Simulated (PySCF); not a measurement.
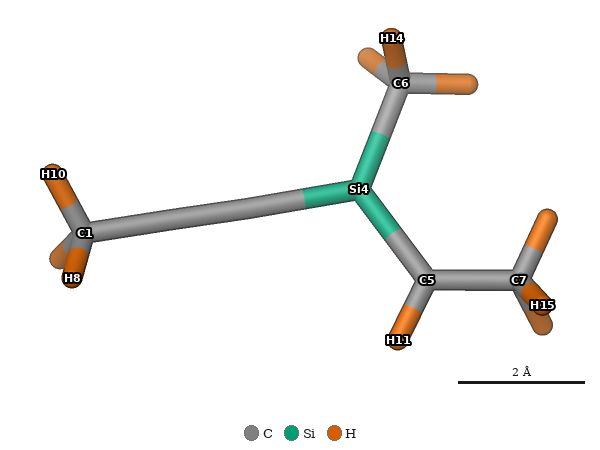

**Figure 1.** The starting structure (stick view, seen at a tilt; atoms are numbered from 1 in the order of the input). Bond lengths as drawn: C–C 1.21 to 1.47 Å, C–H 1.08 to 1.10 Å and C–Si 1.81 to 1.88 Å.

# Geometry relaxation, with input and output: C6H10Si (charge +1)

C6H10Si, charge +1, multiplicity 2, computed with PBE0-D3(BJ)/def2-SVP geometry optimisation, gas phase (PySCF 2.14.0).

Input file:
```
{"job": {"xc": "PBE0", "basis": "def2-SVP", "d3": "d3bj", "grid": 1, "kind": "geom"}, "charge": 1, "multiplicity": 2}
C      4.124013    -0.517323    -0.151556
C      2.723707    -0.326338     0.037127
C      1.531073    -0.157894     0.186025
Si    -0.246530     0.073461     0.450493
C     -1.105944     1.095042    -0.804900
C     -1.118632    -0.688726     1.927294
C     -2.518887     1.483289    -0.790950
H      4.568547     0.381941    -0.577885
H      4.295221    -1.352112    -0.831723
H      4.603103    -0.735665     0.802754
H     -0.531868     1.459081    -1.649749
H     -0.864678    -1.743840     2.026358
H     -2.202824    -0.614769     1.847864
H     -0.819767    -0.198552     2.853305
H     -2.607844     2.572330    -0.867093
H     -3.066441     1.137277     0.080977
H     -3.014941     1.113721    -1.695868
```

The first line tells a small driver script what to run in PySCF; the rest is the geometry in Å.

Run on 1 CPU thread, shared host.

Launched with:
```bash
OMP_NUM_THREADS=1 python <driver script> task.json out
```

What the program printed:
```
step   0  E = -523.14358863  max force = 0.051891
step   1  E = -523.14536960  max force = 0.011347
step   2  E = -523.14704707  max force = 0.005306
step   3  E = -523.14745678  max force = 0.003315
step   4  E = -523.14768128  max force = 0.002066
step   5  E = -523.14787105  max force = 0.000820
step   6  E = -523.14795632  max force = 0.000664
step   7  E = -523.14798574  max force = 0.000412
step   8  E = -523.14799124  max force = 0.000160
optimisation converged
```

Trajectory as extended XYZ (Å, eV, eV/Å), 9 frames, from step=0 to step=8:
```
17
Properties=species:S:1:pos:R:3:forces:R:3 step=0 energy=-14235.46213
C     4.1240   -0.5173   -0.1516   -0.0131   0.0669   0.0934
C     2.7237   -0.3263    0.0371    0.7581  -0.1121  -0.1432
C     1.5311   -0.1579    0.1860   -2.6683   0.2966   0.4517
Si   -0.2465    0.0735    0.4505    0.7583  -0.0836  -0.1341
C    -1.1059    1.0950   -0.8049    0.0487  -0.5032   0.7874
C    -1.1186   -0.6887    1.9273    0.2448   0.3770  -0.8436
C    -2.5189    1.4833   -0.7910    0.1687  -0.1228   0.1020
H     4.5686    0.3819   -0.5779    0.2224   0.2833  -0.1806
H     4.2952   -1.3521   -0.8317    0.1155  -0.3049  -0.2572
H     4.6031   -0.7357    0.8027    0.2394  -0.1061   0.3035
H    -0.5319    1.4591   -1.6498    0.4602   0.0743  -0.3105
H    -0.8647   -1.7438    2.0264    0.2453  -0.3909  -0.0634
H    -2.2028   -0.6148    1.8479   -0.3531   0.1175  -0.1428
H    -0.8198   -0.1986    2.8533    0.2517   0.2829   0.3304
H    -2.6078    2.5723   -0.8671   -0.0210   0.3833   0.0144
H    -3.0664    1.1373    0.0810   -0.2848  -0.0972   0.3020
H    -3.0149    1.1137   -1.6959   -0.1728  -0.1611  -0.3094
17
Properties=species:S:1:pos:R:3:forces:R:3 step=1 energy=-14235.51060
C     4.1022   -0.7289    0.1513    0.0912   0.0284  -0.1039
C     2.6915   -0.5125    0.3000   -0.0679  -0.1040   0.1771
C     1.4842   -0.3454    0.4509   -0.1385   0.3841  -0.5169
Si   -0.2189    0.1127    0.3816   -0.2898  -0.3082   0.5835
C    -0.9498    1.1441   -0.9098    0.3359  -0.0222  -0.1142
C    -1.3158   -0.5003    1.7309    0.1080  -0.0264  -0.0676
C    -2.3637    1.5536   -0.9467   -0.0530   0.0212  -0.0064
H     4.5742    0.1673   -0.2842    0.0286  -0.0374   0.0158
H     4.2804   -1.5756   -0.5335   -0.0050   0.0145   0.0154
H     4.5824   -0.9568    1.1150   -0.0424   0.0035   0.0340
H    -0.3028    1.4882   -1.7299   -0.0528   0.0004   0.0328
H    -1.1307   -1.5777    1.8781    0.0043   0.0210   0.0284
H    -2.3857   -0.3436    1.5396    0.0108   0.0282  -0.0317
H    -1.0501    0.0021    2.6779    0.0156  -0.0137  -0.0099
H    -2.4375    2.6555   -1.0198    0.0185  -0.0104   0.0026
H    -2.9604    1.2146   -0.0887    0.0107   0.0205  -0.0432
H    -2.8395    1.1835   -1.8763    0.0258   0.0006   0.0041
17
Properties=species:S:1:pos:R:3:forces:R:3 step=2 energy=-14235.55624
C     4.0640   -0.6830    0.0954    0.0477   0.0466  -0.0857
C     2.6526   -0.4892    0.2780   -0.0463  -0.1075   0.1712
C     1.4469   -0.3429    0.4600    0.0179   0.1874  -0.2729
Si   -0.2643    0.0672    0.4661   -0.1555  -0.0978   0.1988
C    -0.9070    1.1057   -0.8651    0.0254  -0.0140   0.0045
C    -1.3554   -0.5477    1.8137    0.0995  -0.0206  -0.0364
C    -2.2979    1.5715   -0.9961   -0.0254   0.0139  -0.0093
H     4.5160    0.2205   -0.3448    0.0230  -0.0194   0.0117
H     4.2400   -1.5226   -0.5979   -0.0048  -0.0031   0.0158
H     4.5649   -0.9080    1.0494   -0.0329  -0.0054   0.0188
H    -0.2077    1.4174   -1.6532    0.0287  -0.0248   0.0369
H    -1.1701   -1.6246    1.9615    0.0026   0.0079   0.0088
H    -2.4250   -0.3895    1.6218   -0.0012   0.0383  -0.0477
H    -1.0880   -0.0458    2.7603    0.0109   0.0011  -0.0119
H    -2.3196    2.6740   -1.0883    0.0047  -0.0039  -0.0002
H    -2.9618    1.2716   -0.1749   -0.0062  -0.0027  -0.0018
H    -2.7276    1.2062   -1.9494    0.0117   0.0041  -0.0008
17
Properties=species:S:1:pos:R:3:forces:R:3 step=3 energy=-14235.56739
C     4.0536   -0.6773    0.0861    0.0099   0.0285  -0.0317
C     2.6414   -0.4756    0.2620   -0.0104  -0.0818   0.1194
C     1.4358   -0.3232    0.4380    0.0336   0.1178  -0.1705
Si   -0.2807    0.0588    0.4888   -0.0167  -0.0221   0.0337
C    -0.9147    1.0988   -0.8414   -0.0614   0.0468  -0.0478
C    -1.3467   -0.5659    1.8403    0.0118  -0.0436   0.0360
C    -2.2951    1.5821   -1.0195   -0.0008  -0.0264   0.0313
H     4.5221    0.2197   -0.3491   -0.0022  -0.0026   0.0073
H     4.2286   -1.5203   -0.6029   -0.0043  -0.0106   0.0113
H     4.5381   -0.9061    1.0477   -0.0025  -0.0104   0.0045
H    -0.1910    1.4027   -1.6094    0.0426  -0.0112   0.0068
H    -1.1583   -1.6427    1.9839   -0.0127   0.0036   0.0092
H    -2.4167   -0.4036    1.6507    0.0025   0.0158  -0.0133
H    -1.0712   -0.0639    2.7842   -0.0039   0.0002   0.0011
H    -2.2992    2.6845   -1.1129    0.0054  -0.0005   0.0030
H    -2.9918    1.2907   -0.2225    0.0013  -0.0052   0.0013
H    -2.6942    1.2219   -1.9877    0.0078   0.0018  -0.0016
17
Properties=species:S:1:pos:R:3:forces:R:3 step=4 energy=-14235.57350
C     4.0552   -0.6913    0.1006   -0.0156   0.0078   0.0092
C     2.6428   -0.4631    0.2459    0.0186  -0.0632   0.0790
C     1.4369   -0.2883    0.3938    0.0198   0.0625  -0.0798
Si   -0.2832    0.0732    0.4753    0.1063   0.0002  -0.0451
C    -0.9250    1.1151   -0.8486   -0.0858   0.0033   0.0289
C    -1.3268   -0.5643    1.8359   -0.0279  -0.0213   0.0386
C    -2.3126    1.5780   -1.0190    0.0232   0.0021  -0.0281
H     4.5547    0.1925   -0.3258   -0.0108   0.0090  -0.0008
H     4.2283   -1.5428   -0.5780   -0.0012  -0.0090   0.0026
H     4.5083   -0.9264    1.0762    0.0135  -0.0070  -0.0077
H    -0.1966    1.4297   -1.6085   -0.0088   0.0054  -0.0033
H    -1.1389   -1.6412    1.9765   -0.0124   0.0001  -0.0054
H    -2.3971   -0.3968    1.6508   -0.0009  -0.0071   0.0156
H    -1.0442   -0.0632    2.7779   -0.0065   0.0041   0.0014
H    -2.3330    2.6812   -1.0979   -0.0098   0.0073   0.0007
H    -3.0044    1.2644   -0.2261    0.0076  -0.0019  -0.0012
H    -2.7041    1.2241   -1.9925   -0.0093   0.0077  -0.0045
17
Properties=species:S:1:pos:R:3:forces:R:3 step=5 energy=-14235.57866
C     4.0635   -0.7216    0.1358   -0.0357  -0.0157   0.0350
C     2.6539   -0.4523    0.2322    0.0395  -0.0422   0.0386
C     1.4493   -0.2404    0.3317   -0.0248   0.0413  -0.0297
Si   -0.2743    0.0981    0.4450    0.0306   0.0172  -0.0398
C    -0.9651    1.1412   -0.8559    0.0269  -0.0103   0.0085
C    -1.2783   -0.5651    1.8259   -0.0297   0.0180   0.0064
C    -2.3583    1.5839   -1.0283    0.0147  -0.0252   0.0147
H     4.6047    0.1428   -0.2783   -0.0097   0.0154  -0.0085
H     4.2327   -1.5853   -0.5283    0.0031  -0.0008  -0.0083
H     4.4739   -0.9643    1.1286    0.0189   0.0030  -0.0136
H    -0.2412    1.4773   -1.6111   -0.0140   0.0157  -0.0253
H    -1.0837   -1.6414    1.9574   -0.0032  -0.0073  -0.0150
H    -2.3525   -0.3996    1.6613   -0.0055  -0.0188   0.0254
H    -0.9812   -0.0660    2.7646   -0.0013   0.0034   0.0016
H    -2.3972    2.6879   -1.0882   -0.0011   0.0042   0.0052
H    -3.0488    1.2444   -0.2454   -0.0056  -0.0003   0.0042
H    -2.7372    1.2412   -2.0106   -0.0033   0.0024   0.0007
17
Properties=species:S:1:pos:R:3:forces:R:3 step=6 energy=-14235.58099
C     4.0687   -0.7404    0.1603   -0.0179  -0.0089   0.0151
C     2.6618   -0.4524    0.2327    0.0107  -0.0314   0.0303
C     1.4589   -0.2198    0.3043    0.0022   0.0242  -0.0153
Si   -0.2644    0.1171    0.4170    0.0167  -0.0012  -0.0042
C    -0.9743    1.1582   -0.8744    0.0341  -0.0249   0.0222
C    -1.2600   -0.5527    1.8032   -0.0253   0.0261  -0.0090
C    -2.3780    1.5765   -1.0162    0.0037   0.0041  -0.0147
H     4.6245    0.1168   -0.2502   -0.0025   0.0065  -0.0070
H     4.2373   -1.6087   -0.4982    0.0024   0.0047  -0.0073
H     4.4642   -0.9837    1.1589    0.0081   0.0052  -0.0061
H    -0.2671    1.5100   -1.6385   -0.0278   0.0113  -0.0157
H    -1.0626   -1.6292    1.9290    0.0034  -0.0059  -0.0103
H    -2.3361   -0.3903    1.6488   -0.0003  -0.0142   0.0170
H    -0.9575   -0.0555    2.7411    0.0030  -0.0024   0.0005
H    -2.4383    2.6804   -1.0627   -0.0033   0.0030   0.0031
H    -3.0472    1.2163   -0.2239   -0.0034   0.0008   0.0008
H    -2.7699    1.2381   -1.9948   -0.0039   0.0030   0.0003
17
Properties=species:S:1:pos:R:3:forces:R:3 step=7 energy=-14235.58179
C     4.0714   -0.7497    0.1742    0.0018   0.0006  -0.0026
C     2.6657   -0.4558    0.2385   -0.0080  -0.0168   0.0174
C     1.4641   -0.2121    0.2951    0.0042   0.0158  -0.0084
Si   -0.2592    0.1256    0.4037   -0.0059  -0.0035   0.0102
C    -0.9791    1.1643   -0.8840    0.0212  -0.0125   0.0048
C    -1.2522   -0.5468    1.7915   -0.0091   0.0137  -0.0086
C    -2.3868    1.5750   -1.0118   -0.0056   0.0056  -0.0057
H     4.6295    0.1059   -0.2371    0.0005  -0.0003  -0.0023
H     4.2404   -1.6188   -0.4832    0.0006   0.0034  -0.0026
H     4.4649   -0.9913    1.1738    0.0000   0.0027   0.0003
H    -0.2843    1.5230   -1.6561   -0.0110   0.0005  -0.0043
H    -1.0511   -1.6234    1.9119    0.0045  -0.0028  -0.0027
H    -2.3300   -0.3888    1.6456    0.0016  -0.0029   0.0026
H    -0.9455   -0.0525    2.7297    0.0043  -0.0057   0.0008
H    -2.4542    2.6789   -1.0529    0.0008   0.0001   0.0022
H    -3.0469    1.2085   -0.2147   -0.0011   0.0007  -0.0014
H    -2.7866    1.2387   -1.9880    0.0013   0.0013   0.0003
17
Properties=species:S:1:pos:R:3:forces:R:3 step=8 energy=-14235.58194
C     4.0710   -0.7504    0.1773    0.0042   0.0023  -0.0043
C     2.6652   -0.4574    0.2424   -0.0047  -0.0074   0.0061
C     1.4641   -0.2109    0.2954    0.0027   0.0082  -0.0009
Si   -0.2592    0.1264    0.4027   -0.0075   0.0001   0.0062
C    -0.9793    1.1636   -0.8859    0.0041  -0.0030  -0.0031
C    -1.2519   -0.5467    1.7902   -0.0016   0.0036  -0.0026
C    -2.3868    1.5761   -1.0126   -0.0043   0.0021  -0.0002
H     4.6274    0.1057   -0.2355    0.0000  -0.0010   0.0001
H     4.2403   -1.6192   -0.4804    0.0000   0.0009   0.0001
H     4.4666   -0.9908    1.1763   -0.0010   0.0007   0.0010
H    -0.2869    1.5213   -1.6605   -0.0002  -0.0032  -0.0007
H    -1.0494   -1.6235    1.9078    0.0017  -0.0010  -0.0010
H    -2.3302   -0.3899    1.6471    0.0008   0.0012  -0.0012
H    -0.9433   -0.0548    2.7290    0.0026  -0.0045   0.0005
H    -2.4525    2.6801   -1.0533    0.0012   0.0001   0.0014
H    -3.0470    1.2107   -0.2151    0.0002  -0.0003  -0.0009
H    -2.7879    1.2406   -1.9885    0.0017   0.0012  -0.0003
```

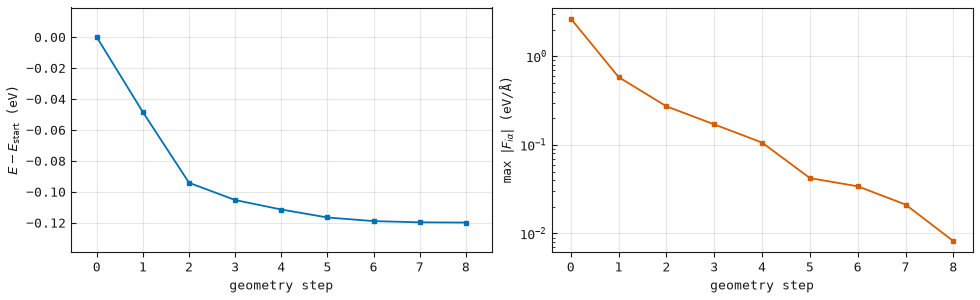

**Figure 2.** Progress of the relaxation, step by step (steps are counted from 0).

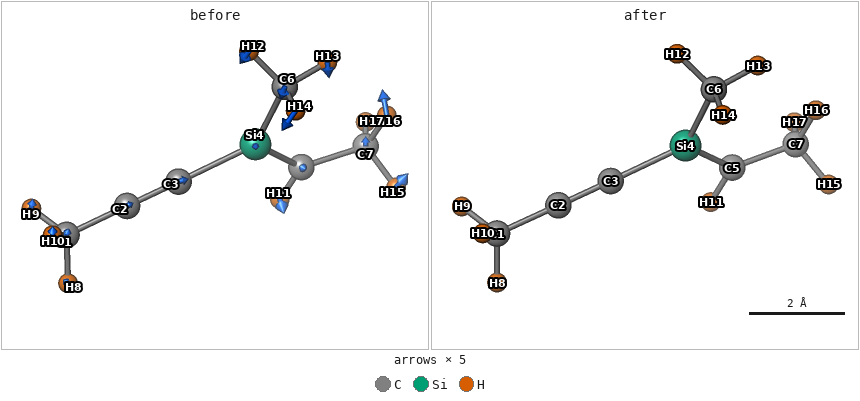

**Figure 3.** Before (left) and after (right) the relaxation, at one scale (ball-and-stick view, seen at a tilt). The blue arrows give the displacements, magnified 5 times. Over 8 geometry steps the energy falls by 0.120 eV. The largest force component goes from 2.7 to 0.0082 eV/Å. The largest move after the best rigid fit is that of H16, 0.12 Å. Largest moves by element: H 0.12 Å, C 0.07 Å, Si 0.03 Å. Distances before and after: C3–Si4 1.812 → 1.759 Å, Si4–C6 1.877 → 1.834 Å, Si4–C5 1.833 → 1.804 Å, C5–H11 1.084 → 1.099 Å. Among the angles that change: Si4–C5–H11 118.2° → 116.1°. (Atoms are counted from 1 in the order of the input.)

Summary:

```tsv
quantity	value
outcome	converged
total energy	−523.147991 hartree
⟨S²⟩	0.755
point group	C1
wall time	2.6 min
peak memory	0.72 GiB
```

Hardware used: one thread of Intel Xeon Platinum 8259CL. The machine was shared with other jobs.
